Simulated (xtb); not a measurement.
**Geometry relaxation, with input and output: C₂H₇OSSi (charge −1) (part 1 of 5)**

The run: geometry relaxation of C₂H₇OSSi, charge −1, SMILES COCS[SiH2-]. Method and program: GFN2-xTB (xtb 6.7.1).

The geometry comes from this level: GFN2-xTB.

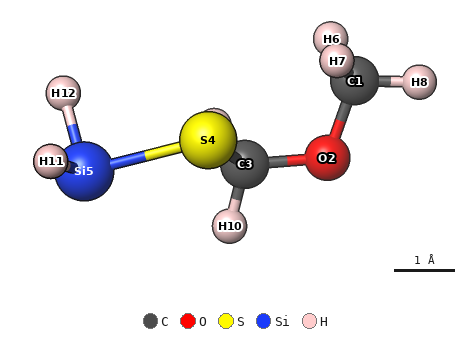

*The starting structure (ball-and-stick view, seen at a tilt; atoms are numbered from 1 in the order of the input).*

Bond lengths as drawn: C–H 1.09 to 1.10 Å, C–O 1.40 to 1.41 Å, C–S 1.80 Å, H–Si 1.47 to 1.49 Å and S–Si 2.23 Å.

**Key numbers**

| quantity | value |
| --- | --- |
| outcome | converged |
| electrons treated | 32 |
| total energy | −17.057955 hartree |
| dispersion energy | −0.009873 hartree |
| basis functions | 39 |
| HOMO | −3.14 eV |
| LUMO | −0.13 eV |
| zero-point energy | 0.083944 hartree |
| wavenumbers, lowest and highest | 35 and 2990 cm⁻¹ |
| hardware | 1 thread of Intel Xeon (Granite Rapids), 128 GiB of memory available, shared host |
| peak memory | 0.067 GiB |

**Input (start.xyz)**
```
12

C     -1.49649000     0.91217000     1.19496000
O     -0.33168000     1.50756000     0.69396000
C      0.34909000     0.66988000    -0.20662000
S      0.89883000    -0.90271000     0.47128000
Si     1.88313000    -1.44975000    -1.45929000
H     -2.22977000     0.74411000     0.39153000
H     -1.26494000    -0.05088000     1.66313000
H     -1.91336000     1.59588000     1.93501000
H     -0.29462000     0.45176000    -1.07677000
H      1.22372000     1.23078000    -0.54981000
H      2.49838000    -2.68600000    -0.94256000
H      0.67770000    -2.02281000    -2.11482000
```

Launch command:
```bash
xtb start.xyz --gfn2 --chrg -1 --ohess vtight -P 1 > out.txt 2> xtb.err
```

**Log**
```
* xtb version 6.7.1
   ID    Z sym.   atoms
    1    6 C      1, 3
    2    8 O      2
    3   16 S      4
    4   14 Si     5
    5    1 H      6-12

           -------------------------------------------------
          |                Calculation Setup                |
           -------------------------------------------------

          program call               : xtb start.xyz --gfn2 --chrg -1 --ohess vtight -P 1
          coordinate file            : start.xyz
          omp threads                :                     1

           -------------------------------------------------
          |                 G F N 2 - x T B                 |
           -------------------------------------------------

      * Hamiltonian:
        H0-scaling (s, p, d)           1.850000    2.230000    2.230000
        zeta-weighting                 0.500000
      * Dispersion:
        s8                             2.700000
        a1                             0.520000
        a2                             5.000000
        s9                             5.000000
      * Repulsion:
        kExp                           1.500000    1.000000
        rExp                           1.000000
      * Coulomb:
        alpha                          2.000000
        third order                    shell-resolved
        anisotropic                    true
        a3                             3.000000
        a5                             4.000000
        cn-shift                       1.200000
        cn-exp                         4.000000
        max-rad                        5.000000

          ...................................................
          :                      SETUP                      :
          :.................................................:
          :  # basis functions                  39          :
          :  # atomic orbitals                  37          :
          :  # shells                           19          :
          :  # electrons                        32          :
          :  max. iterations                   250          :
          :  Hamiltonian                  GFN2-xTB          :
          :  restarted?                      false          :
          :  GBSA solvation                  false          :
          :  PC potential                    false          :
          :  electronic temp.          300.0000000     K    :
          :  accuracy                    1.0000000          :
          :  -> integral cutoff          0.2500000E+02      :
          :  -> integral neglect         0.1000000E-07      :
          :  -> SCF convergence          0.1000000E-05 Eh   :
          :  -> wf. convergence          0.1000000E-03 e    :
          :  Broyden damping             0.4000000          :
          :  net charge                         -1          :
          :  unpaired electrons                  0          :
          ...................................................

 iter      E             dE          RMSdq      gap      omega  full diag
   1    -17.0516695 -0.170517E+02  0.932E+00    2.98       0.0  T
   2    -17.1726925 -0.121023E+00  0.651E+00    2.82       1.0  T
   3    -17.1762743 -0.358183E-02  0.330E+00    2.97       1.0  T
   4    -17.1813779 -0.510359E-02  0.140E+00    2.85       1.0  T
   5    -17.1815919 -0.214047E-03  0.575E-01    2.99       1.0  T
   6    -17.1818033 -0.211358E-03  0.191E-01    3.01       1.0  T
   7    -17.1818203 -0.170228E-04  0.723E-02    3.01       1.0  T
   8    -17.1818234 -0.303117E-05  0.280E-02    3.02       1.0  T
   9    -17.1818236 -0.244342E-06  0.809E-03    3.01       3.6  T
  10    -17.1818237 -0.648927E-07  0.289E-03    3.01      10.0  T
  11    -17.1818237 -0.655837E-08  0.128E-03    3.01      22.5  T
  12    -17.1818237 -0.709104E-09  0.654E-04    3.01      44.1  T
  13    -17.1818237 -0.346375E-09  0.134E-04    3.01     215.4  T

   *** convergence criteria satisfied after 13 iterations ***

         #    Occupation            Energy/Eh            Energy/eV
      -------------------------------------------------------------
         1        2.0000           -0.5679747             -15.4554
       ...           ...                  ...                  ...
        10        2.0000           -0.3354359              -9.1277
        11        2.0000           -0.3076069              -8.3704
        12        2.0000           -0.2569472              -6.9919
        13        2.0000           -0.2206763              -6.0049
        14        2.0000           -0.1918568              -5.2207
        15        2.0000           -0.1677624              -4.5650
        16        2.0000           -0.1154018              -3.1402 (HOMO)
        17                         -0.0046234              -0.1258 (LUMO)
        18                          0.0227927               0.6202
        19                          0.0332762               0.9055
        20                          0.1163159               3.1651
        21                          0.1405504               3.8246
       ...                                ...                  ...
        37                          0.9066997              24.6726
      -------------------------------------------------------------
                  HL-Gap            0.1107784 Eh            3.0144 eV
             Fermi-level           -0.0600126 Eh           -1.6330 eV

 SCC (total)                   0 d,  0 h,  0 min,  0.006 sec
 SCC setup                      ...        0 min,  0.000 sec (  1.130%)
 Dispersion                     ...        0 min,  0.000 sec (  0.682%)
 classical contributions        ...        0 min,  0.000 sec (  0.221%)
 integral evaluation            ...        0 min,  0.001 sec ( 17.377%)
 iterations                     ...        0 min,  0.003 sec ( 50.061%)
 molecular gradient             ...        0 min,  0.002 sec ( 29.586%)
 printout                       ...        0 min,  0.000 sec (  0.829%)

         :::::::::::::::::::::::::::::::::::::::::::::::::::::
         ::                     SUMMARY                     ::
         :::::::::::::::::::::::::::::::::::::::::::::::::::::
         :: total energy             -17.057945286617 Eh    ::
         :: gradient norm              0.000406556606 Eh/a0 ::
         :: HOMO-LUMO gap              3.014435052057 eV    ::
         ::.................................................::
         :: SCC energy               -17.181823093767 Eh    ::
         :: -> isotropic ES            0.136749681898 Eh    ::
         :: -> anisotropic ES         -0.013827284093 Eh    ::
         :: -> anisotropic XC         -0.009870667869 Eh    ::
         :: -> dispersion             -0.009859252197 Eh    ::
         :: repulsion energy           0.123877807151 Eh    ::
         :: add. restraining           0.000000000000 Eh    ::
         :: total charge              -1.000000000000 e     ::
         :::::::::::::::::::::::::::::::::::::::::::::::::::::

      -----------------------------------------------------------
     |                   =====================                   |
     |                        A N C O P T                        |
     |                   =====================                   |
     |               Approximate Normal Coordinate               |
     |                Rational Function Optimizer                |
      -----------------------------------------------------------
      -----------------------------------------------------------
     |                   =====================                   |
     |                        A N C O P T                        |
     |                   =====================                   |
     |               Approximate Normal Coordinate               |
     |                Rational Function Optimizer                |
      -----------------------------------------------------------

          ...................................................
          :                      SETUP                      :
          :.................................................:
          :   optimization level         verytight          :
          :   max. optcycles                   240          :
          :   ANC micro-cycles                  20          :
          :   degrees of freedom                30          :
          :.................................................:
          :   RF solver                   davidson          :
          :   write xtbopt.log                true          :
          :   linear?                        false          :
          :   energy convergence         0.1000000E-06 Eh   :
          :   grad. convergence          0.2000000E-03 Eh/α :
          :   maxmium RF displ.          1.0000000          :
          :   Hlow (freq-cutoff)         0.1000000E-01      :
          :   Hmax (freq-cutoff)         5.0000000          :
          :   S6 in model hess.         20.0000000          :
          ...................................................

generating ANC from exact Hessian ...
Using Lindh-Hessian (1995)
 Shifting diagonal of input Hessian by    9.6289551290717930E-003
 Lowest  eigenvalues of input Hessian
    0.000000    0.000000    0.000000    0.000000    0.000000    0.000000
    0.010000    0.010330    0.010768    0.011974    0.013204    0.015282
    0.017936    0.028514    0.029358    0.057228    0.080470    0.085740
 Highest eigenvalues
    1.054186    1.081825    1.109809    1.147505    1.321582    1.560490

........................................................................
.............................. CYCLE    1 ..............................
........................................................................

 iter      E             dE          RMSdq      gap      omega  full diag
   1    -17.1818237 -0.171818E+02  0.648E-05    3.01       0.0  T
   2    -17.1818237 -0.448708E-11  0.388E-05    3.01     743.5  T
   3    -17.1818237 -0.202505E-12  0.235E-05    3.01    1228.8  T
     SCC iter.                  ...        0 min,  0.001 sec
     gradient                   ...        0 min,  0.002 sec
 * total energy  :   -17.0579453 Eh     change       -0.4977352E-11 Eh
   gradient norm :     0.0004049 Eh/α   predicted     0.0000000E+00 (-100.00%)
   displ. norm   :     0.0117353 α      lambda       -0.1108850E-05
   maximum displ.:     0.0093019 α      in ANC's #1, #2, #5, ...

........................................................................
.............................. CYCLE    2 ..............................
........................................................................

 iter      E             dE          RMSdq      gap      omega  full diag
   1    -17.1818788 -0.171819E+02  0.187E-02    3.02       0.0  T
   2    -17.1818788 -0.278514E-07  0.124E-02    3.02       2.3  T
   3    -17.1818788 -0.772732E-08  0.248E-03    3.02      11.6  T
   4    -17.1818788 -0.349564E-08  0.132E-03    3.02      21.9  T
   5    -17.1818788 -0.739309E-09  0.596E-04    3.02      48.4  T
   6    -17.1818788 -0.982965E-10  0.213E-04    3.02     135.3  T
     SCC iter.                  ...        0 min,  0.001 sec
     gradient                   ...        0 min,  0.002 sec
 * total energy  :   -17.0579459 Eh     change       -0.6575586E-06 Eh
   gradient norm :     0.0002499 Eh/α   predicted    -0.5541478E-06 ( -15.73%)
   displ. norm   :     0.0164704 α      lambda       -0.1363883E-05
   maximum displ.:     0.0124264 α      in ANC's #1, #7, #2, ...

........................................................................
.............................. CYCLE    3 ..............................
........................................................................

 iter      E             dE          RMSdq      gap      omega  full diag
   1    -17.1819546 -0.171820E+02  0.204E-02    3.02       0.0  T
   2    -17.1819546 -0.523996E-07  0.126E-02    3.02       2.3  T
   3    -17.1819547 -0.121131E-07  0.405E-03    3.02       7.1  T
   4    -17.1819547 -0.979334E-09  0.164E-03    3.02      17.6  T
   5    -17.1819547 -0.298897E-08  0.623E-04    3.02      46.3  T
   6    -17.1819547 -0.724611E-10  0.376E-04    3.02      76.8  T
     SCC iter.                  ...        0 min,  0.001 sec
     gradient                   ...        0 min,  0.002 sec
 * total energy  :   -17.0579468 Eh     change       -0.8172451E-06 Eh
   gradient norm :     0.0005318 Eh/α   predicted    -0.6838864E-06 ( -16.32%)
   displ. norm   :     0.0144992 α      lambda       -0.1150661E-05
   maximum displ.:     0.0109684 α      in ANC's #1, #2, #5, ...

........................................................................
.............................. CYCLE    4 ..............................
........................................................................

 iter      E             dE          RMSdq      gap      omega  full diag
   1    -17.1819438 -0.171819E+02  0.315E-02    3.02       0.0  T
   2    -17.1819438 -0.361276E-07  0.217E-02    3.02       1.3  T
   3    -17.1819439 -0.236454E-07  0.389E-03    3.01       7.4  T
   4    -17.1819439 -0.755797E-09  0.147E-03    3.01      19.7  T
   5    -17.1819439 -0.198069E-08  0.903E-04    3.01      32.0  T
   6    -17.1819439 -0.169038E-10  0.212E-04    3.01     136.0  T
     SCC iter.                  ...        0 min,  0.001 sec
     gradient                   ...        0 min,  0.002 sec
 * total energy  :   -17.0579480 Eh     change       -0.1194605E-05 Eh
   gradient norm :     0.0003334 Eh/α   predicted    -0.5762878E-06 ( -51.76%)
   displ. norm   :     0.0212689 α      lambda       -0.1276275E-05
   maximum displ.:     0.0162832 α      in ANC's #1, #2, #7, ...

........................................................................
.............................. CYCLE    5 ..............................
........................................................................

 iter      E             dE          RMSdq      gap      omega  full diag
   1    -17.1818749 -0.171819E+02  0.279E-02    3.01       0.0  T
   2    -17.1818750 -0.542533E-07  0.183E-02    3.01       1.6  T
   3    -17.1818750 -0.206096E-07  0.517E-03    3.01       5.6  T
   4    -17.1818750  0.968470E-10  0.181E-03    3.01      15.9  T
   5    -17.1818750 -0.526728E-08  0.885E-04    3.01      32.6  T
   6    -17.1818750 -0.736833E-10  0.241E-04    3.01     119.9  T
     SCC iter.                  ...        0 min,  0.001 sec
     gradient                   ...        0 min,  0.002 sec
 * total energy  :   -17.0579490 Eh     change       -0.1048671E-05 Eh
   gradient norm :     0.0003053 Eh/α   predicted    -0.6369642E-06 ( -39.26%)
   displ. norm   :     0.0192770 α      lambda       -0.8399795E-06
   maximum displ.:     0.0145441 α      in ANC's #1, #2, #7, ...

........................................................................
.............................. CYCLE    6 ..............................
........................................................................
```

Cost: the xtb run behind this (12 atoms in its input) took 0.38 s of wall time on one thread of Intel Xeon 6975P-C (Granite Rapids). The machine was shared, so the time is rough.
